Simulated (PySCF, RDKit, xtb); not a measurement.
# [CuSbPH2]−: from the formula to a structure, part 3 of 3

Only the formula [CuSbPH2]− is given (charge -1). Aim: find the structure of lowest free energy at 298.15 K, then its properties.

xtb, the unnamed code and PySCF; isolated molecules.

## (9) The ranking

Energies in kcal/mol from c689a; G adds the thermal terms to the CCSD(T)/def2-SVPD + MP2/def2-TZVPPD - MP2/def2-SVPD energy.

| label | SMILES | spin | PBE0-D4/def2-SVPD | HF/def2-SVPD | MP2/def2-SVPD | CCSD(T)/def2-SVPD + MP2/def2-TZVPPD - MP2/def2-SVPD | G | share at equilibrium | T1 |
| --- | --- | --- | --- | --- | --- | --- | --- | --- | --- |
| c689a | [PH][Sb][CuH] ‡ | singlet | 0.0 | 0.0 | 0.0 | 0.0 | 0.0 | 99.7 % | 0.025 |
| c656at | [PH]1[CuH][Sb]1 ‡ | triplet | -3.1 | -11.6 | -1.1 | 3.1 | 3.8 | 0.2 % | 0.029 |
| c656a | [PH]1[CuH][Sb]1 ‡ | singlet | 1.3 | 6.9 | 1.5 | 3.3 | 4.1 | 0.1 % | 0.028 |

‡ marks the bonded skeleton alone, with all bonds drawn single: no Lewis structure was assigned that passes a check against the bond lengths.

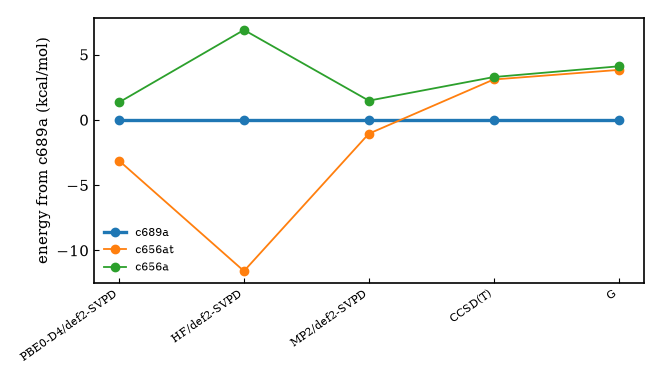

The finalists at each level, measured from c689a.

Lowest found: c689a, `[PH][Sb][CuH]` ‡, a singlet. Bond lengths: Cu1–Sb3 2.529 Å, P2–Sb3 2.370 Å, P2–H4 1.445 Å, Cu1–H5 1.554 Å. Angles: Cu1–Sb3–P2 84.4°, Sb3–Cu1–H5 175.2°, Sb3–P2–H4 98.4°.

```xyz
5

Cu   -0.3652   -1.1027   -2.0217
P    -2.4893    1.0401   -0.7057
Sb   -0.5241    1.4209   -1.9749
H    -2.4572   -0.4046   -0.6957
H    -0.3761   -2.6563   -1.9800
```

‡ marks the bonded skeleton alone, with all bonds drawn single: no Lewis structure was assigned that passes a check against the bond lengths.

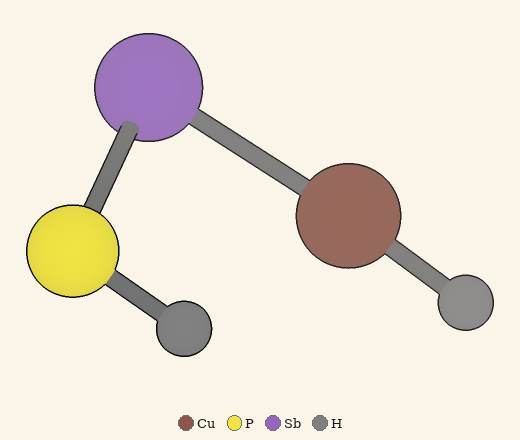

The lowest structure found, seen from a chosen angle (copper brown, phosphorus yellow, antimony purple, hydrogen grey).

## (10) Density, orbitals and dipole (PBE0/def2-TZVPD)

start.xyz

```xyz
5

Cu    -0.365205    -1.102651    -2.021686
P     -2.489348     1.040085    -0.705679
Sb    -0.524116     1.420934    -1.974909
H     -2.457151    -0.404642    -0.695660
H     -0.376090    -2.656322    -1.980038
```

job.py

```python
# [PH]=[Sb][CuH-]
from pyscf import gto, dft

mol = gto.M(
    atom='start.xyz',
    verbose=3,
    max_memory=3720,
    basis='def2-tzvpd',
    ecp={'Sb': 'def2-svp'},
    spin=0,
    charge=-1,
)

calc0 = dft.RKS(mol, xc='pbe0')
calc0 = calc0.density_fit(auxbasis='def2-universal-jkfit')
calc0.max_cycle = 100
calc0.grids.level = 3
calc0.conv_tol = 1e-09
calc0.kernel()
if not calc0.converged:
    calc0 = calc0.newton().run(calc0.mo_coeff, calc0.mo_occ)

energy = calc0.e_tot
print('E(%s) = %.9f' % ('PBE0', energy))
grad = calc0.nuc_grad_method().kernel()
calc0.analyze()
```

Launch:

```console
$ OMP_NUM_THREADS=2 python job.py
```

What it wrote:

```text
converged SCF energy = -2223.03969919857
E(PBE0) = -2223.039699199
--------------- DFRKS gradients ---------------
         x                y                z
0 Cu    -0.0015079600     0.0011010190     0.0009351642
1 P    -0.0035027641     0.0020875452     0.0022012462
2 Sb     0.0041145594     0.0009945385    -0.0026639878
3 H     0.0009968829    -0.0039764720    -0.0005621879
4 H    -0.0000928794    -0.0002156959     0.0000695955
----------------------------------------------
**** MO energy ****
MO #1   energy= -323.145673873843  occ= 2
MO #2   energy= -77.0539948205747  occ= 2
MO #3   energy= -38.7484144538601  occ= 2
MO #4   energy= -33.9162103473437  occ= 2
MO #5   energy= -33.9142800955429  occ= 2
MO #6   energy= -33.9131990398803  occ= 2
MO #7   energy= -6.44888854996248  occ= 2
MO #8   energy= -5.58742531888396  occ= 2
MO #9   energy= -4.58422266127992  occ= 2
MO #10  energy= -4.58343746904697  occ= 2
MO #11  energy= -4.58139306535641  occ= 2
MO #12  energy= -4.16582560268054  occ= 2
MO #13  energy= -3.81115788507089  occ= 2
MO #14  energy= -3.80431630114766  occ= 2
MO #15  energy= -3.7982971100588   occ= 2
MO #16  energy= -2.64695002081277  occ= 2
MO #17  energy= -2.64188141209755  occ= 2
MO #18  energy= -2.64017007121443  occ= 2
MO #19  energy= -1.14812994069271  occ= 2
MO #20  energy= -1.1460462269553   occ= 2
MO #21  energy= -1.14061354063244  occ= 2
MO #22  energy= -1.13580956930876  occ= 2
MO #23  energy= -1.13518030327707  occ= 2
MO #24  energy= -0.478246623658393 occ= 2
MO #25  energy= -0.341248014071141 occ= 2
MO #26  energy= -0.201333381377094 occ= 2
MO #27  energy= -0.153488116827081 occ= 2
MO #28  energy= -0.127932299939625 occ= 2
MO #29  energy= -0.119621176749604 occ= 2
MO #30  energy= -0.107574387844457 occ= 2
MO #31  energy= -0.107449390334932 occ= 2
MO #32  energy= -0.0960934251029777 occ= 2
MO #33  energy= -0.0857458246878734 occ= 2
MO #34  energy= -0.0666258134809303 occ= 2
MO #35  energy= -0.0499217396423881 occ= 2
MO #36  energy= 0.0456779992231882 occ= 0
MO #37  energy= 0.121848699691135  occ= 0
MO #38  energy= 0.143662934933741  occ= 0
MO #39  energy= 0.143726583301676  occ= 0
MO #40  energy= 0.161867803386858  occ= 0
MO #41  energy= 0.172418168119895  occ= 0
MO #42  energy= 0.179693803869904  occ= 0
MO #43  energy= 0.183944620124222  occ= 0
MO #44  energy= 0.201338920561478  occ= 0
MO #45  energy= 0.203521937206311  occ= 0
MO #46  energy= 0.216300354542324  occ= 0
MO #47  energy= 0.230632466872078  occ= 0
MO #48  energy= 0.231862035730589  occ= 0
MO #49  energy= 0.247225789064741  occ= 0
MO #50  energy= 0.262274936827697  occ= 0
MO #51  energy= 0.27527030701002   occ= 0
MO #52  energy= 0.276460797401588  occ= 0
MO #53  energy= 0.276894620584264  occ= 0
MO #54  energy= 0.306775929279949  occ= 0
MO #55  energy= 0.308664080172886  occ= 0
MO #56  energy= 0.317417703821571  occ= 0
MO #57  energy= 0.332026453003391  occ= 0
MO #58  energy= 0.354706254383087  occ= 0
MO #59  energy= 0.362975170590628  occ= 0
MO #60  energy= 0.38765432732667   occ= 0
MO #61  energy= 0.395600325406248  occ= 0
MO #62  energy= 0.407588706916158  occ= 0
MO #63  energy= 0.41092574305814   occ= 0
MO #64  energy= 0.418903961556593  occ= 0
MO #65  energy= 0.439334668130877  occ= 0
MO #66  energy= 0.441868237064946  occ= 0
MO #67  energy= 0.452220887358326  occ= 0
MO #68  energy= 0.459125632963745  occ= 0
MO #69  energy= 0.475039489358834  occ= 0
MO #70  energy= 0.485278065182539  occ= 0
MO #71  energy= 0.489416165269832  occ= 0
MO #72  energy= 0.505223864414177  occ= 0
MO #73  energy= 0.545236711237314  occ= 0
MO #74  energy= 0.55773858259224   occ= 0
MO #75  energy= 0.567128979499317  occ= 0
MO #76  energy= 0.587211032391836  occ= 0
MO #77  energy= 0.596953377666858  occ= 0
MO #78  energy= 0.598952254905784  occ= 0
MO #79  energy= 0.601864912964965  occ= 0
MO #80  energy= 0.618659094643915  occ= 0
MO #81  energy= 0.618783247854677  occ= 0
MO #82  energy= 0.642761917102978  occ= 0
MO #83  energy= 0.656653516156404  occ= 0
MO #84  energy= 0.667378126111449  occ= 0
MO #85  energy= 0.701771472377615  occ= 0
MO #86  energy= 0.75451645301009   occ= 0
MO #87  energy= 0.800416275801163  occ= 0
MO #88  energy= 0.833209760901728  occ= 0
MO #89  energy= 0.952328172115365  occ= 0
MO #90  energy= 0.977705779663955  occ= 0
MO #91  energy= 0.99189225637623   occ= 0
MO #92  energy= 0.995185016381611  occ= 0
MO #93  energy= 1.00790459120445   occ= 0
MO #94  energy= 1.02110454475543   occ= 0
MO #95  energy= 1.06351119472632   occ= 0
MO #96  energy= 1.06378930103797   occ= 0
MO #97  energy= 1.08710324408036   occ= 0
MO #98  energy= 1.11068408273847   occ= 0
MO #99  energy= 1.13123490866015   occ= 0
MO #100 energy= 1.22799379234857   occ= 0
MO #101 energy= 1.25197803209244   occ= 0
MO #102 energy= 1.27007510140726   occ= 0
MO #103 energy= 1.41610915409178   occ= 0
MO #104 energy= 1.42158987281005   occ= 0
MO #105 energy= 1.45318461926937   occ= 0
MO #106 energy= 1.49459931260861   occ= 0
MO #107 energy= 1.50839160603142   occ= 0
MO #108 energy= 1.53312269840667   occ= 0
MO #109 energy= 1.53604441735845   occ= 0
MO #110 energy= 1.54168632750562   occ= 0
MO #111 energy= 1.54687651339596   occ= 0
MO #112 energy= 1.5540097258642    occ= 0
MO #113 energy= 1.56300554983375   occ= 0
MO #114 energy= 1.58871712405149   occ= 0
MO #115 energy= 1.59037183596613   occ= 0
MO #116 energy= 1.6079839214224    occ= 0
MO #117 energy= 1.65925293290223   occ= 0
MO #118 energy= 1.70371056162685   occ= 0
MO #119 energy= 1.74387857019221   occ= 0
MO #120 energy= 1.81878946625289   occ= 0
MO #121 energy= 1.8863831677805    occ= 0
MO #122 energy= 1.88788372695996   occ= 0
MO #123 energy= 1.91370329747192   occ= 0
MO #124 energy= 1.92135592530476   occ= 0
MO #125 energy= 1.95559898931215   occ= 0
MO #126 energy= 2.17896343465657   occ= 0
MO #127 energy= 2.19391816543619   occ= 0
MO #128 energy= 2.23364484597007   occ= 0
MO #129 energy= 2.41742009639464   occ= 0
MO #130 energy= 2.456530874913     occ= 0
MO #131 energy= 2.56094446544213   occ= 0
MO #132 energy= 2.56444317165105   occ= 0
MO #133 energy= 2.59865847416148   occ= 0
MO #134 energy= 2.61559276020236   occ= 0
MO #135 energy= 2.62640229467119   occ= 0
MO #136 energy= 2.68528293086041   occ= 0
MO #137 energy= 2.7226464520583    occ= 0
MO #138 energy= 2.78700642195116   occ= 0
MO #139 energy= 2.83043503996295   occ= 0
MO #140 energy= 2.89091521631953   occ= 0
MO #141 energy= 3.02128526388328   occ= 0
MO #142 energy= 3.11242906265353   occ= 0
MO #143 energy= 3.79264085225767   occ= 0
MO #144 energy= 3.81560413824131   occ= 0
MO #145 energy= 3.89999593725391   occ= 0
MO #146 energy= 3.93011094103995   occ= 0
MO #147 energy= 3.98955632618464   occ= 0
MO #148 energy= 4.02365148175858   occ= 0
MO #149 energy= 4.32746970604691   occ= 0
MO #150 energy= 5.99322984666203   occ= 0
MO #151 energy= 5.99402524742988   occ= 0
MO #152 energy= 5.99476711682381   occ= 0
MO #153 energy= 5.99552284256948   occ= 0
MO #154 energy= 5.99976115066553   occ= 0
MO #155 energy= 6.0050586359825    occ= 0
MO #156 energy= 6.09390046895861   occ= 0
MO #157 energy= 7.51719110254591   occ= 0
MO #158 energy= 7.61797082252692   occ= 0
MO #159 energy= 7.78598820188164   occ= 0
MO #160 energy= 14.1661599240045   occ= 0
MO #161 energy= 39.3601619629528   occ= 0
MO #162 energy= 39.5373439671171   occ= 0
MO #163 energy= 39.5574248472224   occ= 0
MO #164 energy= 40.3207217230277   occ= 0
MO #165 energy= 113.138321165417   occ= 0

WARN: Weak orthogonality for localized orbitals 1.085457663159556e-09

 ** Mulliken atomic charges  **
charge of    0Cu =     -0.58582
charge of    1P =     -1.46113
charge of    2Sb =      1.60854
charge of    3H =     -0.03946
charge of    4H =     -0.52212

WARN: System has nonzero charge -1; the dipole moment is origin-dependent.
Location of origin: [0. 0. 0.]

Dipole moment(X, Y, Z, Debye):  4.99512,  1.07564,  7.72199
```

Run time: 13 s. Hardware: 2 threads of Intel Xeon 6975P-C (Granite Rapids), shared host; peak memory 1.4 GiB.

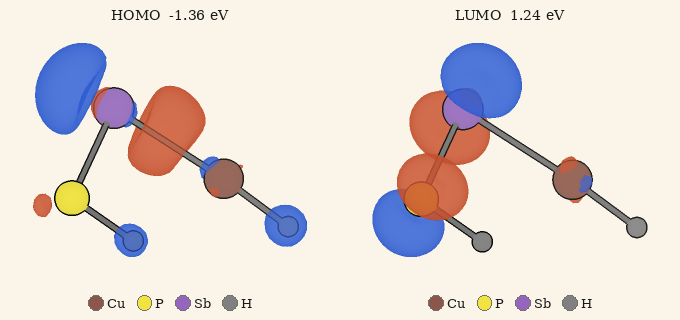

Frontier orbitals of this run, surfaces at ±0.2 Å^-3/2.

## (11) Electronic excitations (TD-CAM-B3LYP/def2-SVPD)

An in-house driver calls PySCF's response routines at TD-CAM-B3LYP/def2-SVPD; it has no typed input.

What it wrote:

```text
coarse grid: 26824 points
cycle   1  E = -2219.3210421710  dE = -2.218e+01  |g| = 3.939e+00  |ddm| = 1.094e+01
cycle   2  E = -2156.5675030673  dE =  6.275e+01  |g| = 1.402e+01  |ddm| = 2.323e+01
cycle   3  E = -2221.6181238659  dE = -6.505e+01  |g| = 2.543e+00  |ddm| = 1.991e+01
cycle   4  E = -2222.1934210962  dE = -5.753e-01  |g| = 2.663e+00  |ddm| = 5.689e+00
cycle   5  E = -2223.0994940172  dE = -9.061e-01  |g| = 2.715e-01  |ddm| = 2.532e+00
cycle   6  E = -2223.1071217596  dE = -7.628e-03  |g| = 2.634e-01  |ddm| = 8.926e-01
cycle   7  E = -2223.1339231435  dE = -2.680e-02  |g| = 4.600e-02  |ddm| = 4.144e-01
cycle   8  E = -2223.1349318466  dE = -1.009e-03  |g| = 2.026e-02  |ddm| = 9.939e-02
cycle   9  E = -2223.1351046789  dE = -1.728e-04  |g| = 1.147e-02  |ddm| = 4.770e-02
cycle  10  E = -2223.1351539586  dE = -4.928e-05  |g| = 1.615e-03  |ddm| = 2.756e-02
cycle  11  E = -2223.1351571249  dE = -3.166e-06  |g| = 9.646e-04  |ddm| = 8.791e-03
final grid: 49752 points
cycle  12  E = -2223.1350998006  dE =  1.332e-07  |g| = 1.838e-03  |ddm| = 2.603e-03
cycle  13  E = -2223.1350980078  dE =  1.793e-06  |g| = 4.093e-03  |ddm| = 4.505e-03
cycle  14  E = -2223.1351003162  dE = -2.308e-06  |g| = 1.623e-04  |ddm| = 2.979e-03
cycle  15  E = -2223.1351003270  dE = -1.077e-08  |g| = 5.324e-05  |ddm| = 3.172e-04
cycle  16  E = -2223.1351003317  dE = -4.718e-09  |g| = 4.506e-05  |ddm| = 2.467e-04
cycle  17  E = -2223.1351003334  dE = -1.696e-09  |g| = 6.642e-06  |ddm| = 1.887e-04
cycle  18  E = -2223.1351003334  dE = -2.501e-11  |g| = 1.449e-06  |ddm| = 1.829e-05
converged SCF energy = -2223.1351003334

Static polarisability (au): isotropic 126.127, principal 90.038 137.385 150.957

Singlet excitations
state   eV       nm        f      main configurations
  1   1.3118    945.1   0.00046   H->L 0.98
  2   2.5364    488.8   0.00453   H-1->L 0.84, H-3->L 0.13
  3   2.7145    456.7   0.00026   H-3->L 0.83, H-1->L 0.13
  4   3.1133    398.2   0.04206   H-2->L 0.82
  5   3.3330    372.0   0.00025   H-4->L 0.97
  6   3.3907    365.7   0.00606   H-5->L 0.91
  7   3.7331    332.1   0.00016   H-7->L 0.94
  8   3.8603    321.2   0.02337   H->L+1 0.46, H-6->L 0.45

Triplet excitations (Tamm-Dancoff, eV): 0.8640 1.3763 2.1440
```

Wall time 6 s (2 threads of Intel Xeon 6975P-C (Granite Rapids), shared host).

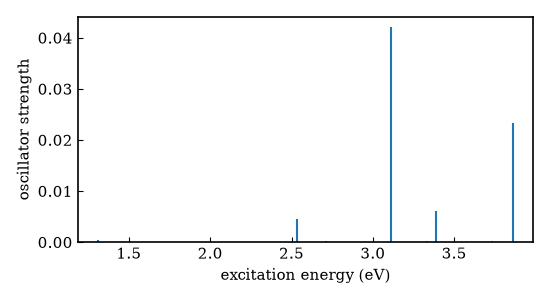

Vertical excitations as sticks.

The roots found:

| excited state | energy (eV) | strength |
| --- | --- | --- |
| 1 | 1.312 | 0.0005 |
| 2 | 2.536 | 0.0045 |
| 3 | 2.715 | 0.0003 |
| 4 | 3.113 | 0.0421 |
| 5 | 3.333 | 0.0003 |
| 6 | 3.391 | 0.0061 |
| 7 | 3.733 | 0.0002 |
| 8 | 3.860 | 0.0234 |

## (12) One electron fewer at the same geometry (PBE0/def2-TZVPD)

mol.xyz

```xyz
5
CuH2PSb
Cu    -0.365205    -1.102651    -2.021686
P     -2.489348     1.040085    -0.705679
Sb    -0.524116     1.420934    -1.974909
H     -2.457151    -0.404642    -0.695660
H     -0.376090    -2.656322    -1.980038
```

job.py

```python
from pyscf import gto, dft

mol = gto.M(
    atom='mol.xyz',
    charge=0,
    verbose=3,
    spin=1,
    basis='def2-tzvpd',
    max_memory=3720,
    ecp={'Sb': 'def2-svp'},
)

mf = dft.UKS(mol, xc='pbe0')
mf = mf.density_fit(auxbasis='def2-universal-jkfit')
mf.grids.level = 3
mf.max_cycle = 100
mf.conv_tol = 1e-09
mf.kernel()
if not mf.converged:
    mf = mf.newton().run(mf.mo_coeff, mf.mo_occ)
for _ in range(3):
    mo, _, stable, _ = mf.stability(return_status=True)
    if stable:
        break
    mf.kernel(mf.make_rdm1(mo, mf.mo_occ))

e_tot = mf.e_tot
print('E = %.10f Eh' % e_tot)
```

Launch:

```console
$ OMP_NUM_THREADS=2 python job.py
```

What it wrote:

```text
WARN: HOMO -0.37918919418495 >= LUMO -0.379189194184947

converged SCF energy = -2222.9290834674  <S^2> = 0.86322532  2S+1 = 2.1101899
<class 'pyscf.df.df_jk.DFUKS'> wavefunction is stable in the internal stability analysis
E = -2222.9290834674 Eh
```

It took 74 s on 2 threads of Intel Xeon 6975P-C (Granite Rapids), shared host; peak memory 0.71 GiB.

## (13) The triplet at the same geometry (PBE0/def2-TZVPD)

input.xyz

```xyz
5

Cu    -0.365205    -1.102651    -2.021686
P     -2.489348     1.040085    -0.705679
Sb    -0.524116     1.420934    -1.974909
H     -2.457151    -0.404642    -0.695660
H     -0.376090    -2.656322    -1.980038
```

calc.py

```python
from pyscf import gto, dft

mol = gto.Mole()
mol.atom = 'input.xyz'
mol.ecp = {'Sb': 'def2-svp'}
mol.basis = 'def2-tzvpd'
mol.verbose = 3
mol.charge = -1
mol.max_memory = 3720
mol.spin = 2
mol.build()

mf = dft.UKS(mol, xc='pbe0')
mf = mf.density_fit(auxbasis='def2-universal-jkfit')
mf.max_cycle = 100
mf.grids.level = 3
mf.conv_tol = 1e-09
mf.kernel()
if not mf.converged:
    mf = mf.newton().run(mf.mo_coeff, mf.mo_occ)
for _ in range(3):
    mo, _, stable, _ = mf.stability(return_status=True)
    if stable:
        break
    mf.kernel(mf.make_rdm1(mo, mf.mo_occ))

e_final = mf.e_tot
print('E(%s) = %.9f' % ('PBE0', e_final))
```

Launch:

```console
$ OMP_NUM_THREADS=2 python calc.py
```

What it wrote:

```text
WARN: HOMO -0.370491185433056 >= LUMO -0.37918919418495

WARN: HOMO -0.140850541016489 >= LUMO -0.141299222060058

WARN: HOMO -0.00341538585421208 >= LUMO -0.0397393953127083

WARN: HOMO 0.0619770447478902 >= LUMO 0.0612272758294068

WARN: HOMO -0.00739697718630045 >= LUMO -0.0816407087645724

WARN: HOMO 0.0511828412436091 >= LUMO 0.0109966293659155

WARN: HOMO 0.0409247593310663 >= LUMO -0.00917680837797635

WARN: HOMO 0.0773940619562398 >= LUMO 0.00600208403543312

WARN: HOMO 0.0165330054309375 >= LUMO 0.00963017619055012

converged SCF energy = -2223.00671992733  <S^2> = 2.0115333  2S+1 = 3.0076791
<class 'pyscf.df.df_jk.DFUKS'> wavefunction is stable in the internal stability analysis
E(PBE0) = -2223.006719927
```

Run time: 65 s. Hardware: 2 threads of Intel Xeon 6975P-C (Granite Rapids), shared host; peak memory 0.71 GiB.

## (14) Stability of the closed-shell solution (PBE0/def2-SVP)

Changes to input.xyz since step 13:

```diff
@@ -1,3 +1,3 @@
 5
-
+CuH2PSb
 Cu    -0.365205    -1.102651    -2.021686
```

run.py

```python
# [PH]=[Sb][CuH-]
from pyscf import gto, dft

mol = gto.M(
    atom='input.xyz',
    charge=-1,
    spin=0,
    max_memory=3720,
    basis='def2-svp',
    verbose=3,
    ecp={'Sb': 'def2-svp'},
)

mf = dft.RKS(mol, xc='pbe0')
mf = mf.density_fit(auxbasis='def2-universal-jkfit')
mf.max_cycle = 100
mf.grids.level = 3
mf.kernel()
if not mf.converged:
    mf = mf.newton().run(mf.mo_coeff, mf.mo_occ)

etot = mf.e_tot
print('Final energy', etot)
mo_i, mo_e, stable_i, stable_e = mf.stability(internal=True, external=True, return_status=True)
print('stable: internal', stable_i, 'external', stable_e)
```

Launch:

```console
$ OMP_NUM_THREADS=2 python run.py
```

What it wrote:

```text
converged SCF energy = -2222.65714747281
Final energy -2222.6571474728107
<class 'pyscf.df.df_jk.DFRKS'> wavefunction is stable in the internal stability analysis
<class 'pyscf.df.df_jk.DFRKS'> wavefunction is stable in the real -> complex stability analysis
<class 'pyscf.df.df_jk.DFRKS'> wavefunction is stable in the RHF/RKS -> UHF/UKS stability analysis
stable: internal True external True
```

Wall time 22 s (2 threads of Intel Xeon 6975P-C (Granite Rapids), shared host).

## (15) What came out

This closing draws on all 3 parts.

| quantity | value |
| --- | --- |
| lowest structure found | [PH][Sb][CuH] ‡, singlet |
| next finalist | [PH]1[CuH][Sb]1 ‡, triplet, 3.8 kcal/mol higher in G |
| share at equilibrium, among the finalists | 99.7 % |
| funnel | 18 starts, 13 minima at GFN2-xTB, 9 screening runs, 4 relaxed, 3 ranked |
| lowest excitation (TD-CAM-B3LYP/def2-SVPD) | 1.31 eV (f = 0.000) |
| strongest of the states computed, same level | 3.11 eV (f = 0.042) |
| lowest triplet excitation, same level, Tamm-Dancoff | 0.86 eV |

In words: `[PH][Sb][CuH]` ‡ comes out lowest. Among the finalists first place is clear (3.8 kcal/mol); structures outside the list aren't covered. PBE0-D4/def2-SVPD, HF/def2-SVPD and MP2/def2-SVPD favour the triplet [PH]1[CuH][Sb]1 ‡. A large T1 diagnostic among the finalists warns that one reference determinant may not suffice. It concerns: the winner; the finalist [PH]1[CuH][Sb]1 ‡ (singlet). Spin-orbit coupling, which matters for elements this heavy, is left out. In an anion, excitations above the detachment energy lie in the continuum and hang on the basis, so they needn't be bound states. The search is not exhaustive (a finite list of starts, one conformer a finalist), so a lower isomer can't be ruled out.

‡ marks the bonded skeleton alone, with all bonds drawn single: no Lewis structure was assigned that passes a check against the bond lengths.
